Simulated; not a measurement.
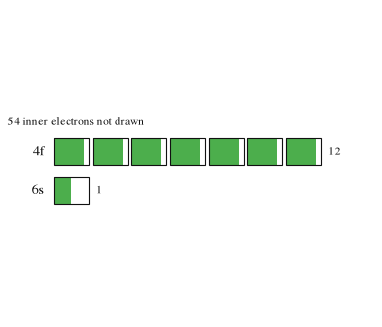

Figure 1. The outer shells as the input fills them: a box for each of the 2l + 1 orbitals, shaded by the share of the shell that is filled, with the electron count at the right.

## Run report: Ho, atomic calculation

Ho, configuration [Xe] 4f12 6s1. Level asked for: Dirac Kohn-Sham, PBE, spin-unpolarised, spherical densities, finite nucleus (a radial solver).

### The input
```
Z 67
configuration [Xe] 4f12 6s1
relativity Dirac
functional pbe,pbe
spin unpolarised
j_filling average
nucleus finite rms 5.2022 fm
c 137.035999084
```

Energies in input and log are in hartree, lengths in bohr (the nuclear radius in fm).

### Output
```
1s1/2   1   2.0000       -2036.67892250
2s1/2   1   2.0000        -340.39465983
2p1/2   1   2.0000        -324.00823233
2p3/2   1   4.0000        -292.51624020
3s1/2   1   2.0000         -75.92458362
3p1/2   1   2.0000         -68.74762768
3p3/2   1   4.0000         -62.16938471
3d3/2   1   4.0000         -49.85432680
3d5/2   1   6.0000         -48.41692762
4s1/2   1   2.0000         -14.89925114
4p1/2   1   2.0000         -12.04874683
4p3/2   1   4.0000         -10.57540891
4d3/2   1   4.0000          -5.88184198
4d5/2   1   6.0000          -5.61485798
4f5/2   1   5.1429          -0.03686649
4f7/2   1   6.8571          -0.00282683
5s1/2   1   2.0000          -1.78036026
5p1/2   1   2.0000          -1.02577995
5p3/2   1   4.0000          -0.84910252
6s1/2   1   1.0000          -0.15047388
Etot -12627.151689326678
Ekin 13894.437931147702
Encl -31211.7777179711
Eh 4962.48778218788
Exc -272.29968469115835
err 0.22607992509702984
it 170
```

### Outcome

- outcome: not converged
- total energy: −12627.1517 hartree
- kinetic energy: 13894.4379 hartree
- electron–nucleus energy: −31211.7777 hartree
- Hartree energy: 4962.4878 hartree
- exchange–correlation energy: −272.299685 hartree
- SCF iterations: 170
- hardware: 1 CPU thread, shared host
- wall time: 2.2 s

### Diagnosis

The run did not meet its convergence test in 170 iterations, so its last values are not results.
